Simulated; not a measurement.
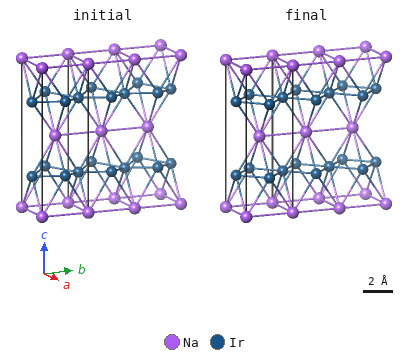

The structure of a crystal of NaIr₂ (built on the tetragonal zirconia_137 type) (coarse preliminary run) before (left) and after (right) a relaxation, at one scale.

The picture is a ball-and-stick view of the cell of the calculation, repeated 1 × 3 × 1 with one cell outlined, seen slightly off an axis.

Case: tetragonal zirconia type (P4_2/nmc, No. 137).

Computed with an electronic-structure code, DFT PBE, scalar-relativistic, plane waves, PAW.

Input
```yaml
crystal:
  lattice:
    - [3.5073162389, 0.0, 0.0]
    - [0.0, 3.5073162389, 0.0]
    - [0.0, 0.0, 10.5720366391]
  atoms:
    - { symbol: Na, position: [0.0, 0.0, 0.0] }
    - { symbol: Na, position: [0.5, 0.5, 0.5] }
    - { symbol: Ir, position: [0.0, 0.5, 0.261328998] }
    - { symbol: Ir, position: [0.0, 0.5, 0.761328998] }
    - { symbol: Ir, position: [0.5, 0.0, 0.238671002] }
    - { symbol: Ir, position: [0.5, 0.0, 0.738671002] }
basis:
  ecutwfc: 420
kpoints:
  mp_grid: { grid: [6, 6, 2] }
hamiltonian:
  xc: pbe
scf:
  occupations: { method: gaussian, width: 0.1 }
  lower_state_search: "off"
output:
  forces: true
  stress: true
  eigenvalues: true
relax:
  adjacent_minimum: "off"
  f_tol: 0.04
  max_steps: 70
  cell: { stress_tol: 0.4 }
```

Run as
```bash
dft run input.yaml --threads 1 --pin off --max-ram 2560MiB --backend cpu --events-out ev --progress --plain --runs-dir out
```

> Describe what moved and what it gained.

Over 5 accepted moves (7 points after the start) the energy falls by 32.7 meV per atom. Largest force component: 0.19 eV/Å at the start, 0.0013 eV/Å at the end. Pressure: 0.82 GPa at the start and −0.03 GPa at the end. The line search rejected the trial step at point 3 of the run, counted from 0. The SCF was repeated once at an unchanged geometry on a basis and grid sized afresh for the cell, which shifted the energy by less than 0.05 meV per atom at most. The largest moves relative to the cell, 0.12 Å, are those of Ir3, Ir4, Ir5 and Ir6. Ir4 goes along −c. Na stays in place. The volume changes by +0.3 %, with a = b 3.507 → 3.532 Å (+0.7 %), c 10.572 → 10.455 Å (−1.1 %). Near-neighbour distances that change, for instance: Na1–Ir3 3.272 → 3.154 Å, Na1–Ir4 3.073 → 3.154 Å, Na1–Na1 3.507 → 3.532 Å, Ir3–Ir5 2.492 → 2.497 Å. The space group (tolerance 0.01 Å) goes from P4_2/nmc (No. 137) to I4/mmm (No. 139).

Timing: the PBE cell relaxation behind this (6 atoms in its input) took 33 s of wall time on one thread of Intel Xeon 6975P-C (Granite Rapids), with a peak memory of 0.48 GiB. The host was shared with other jobs. The program was a development build.
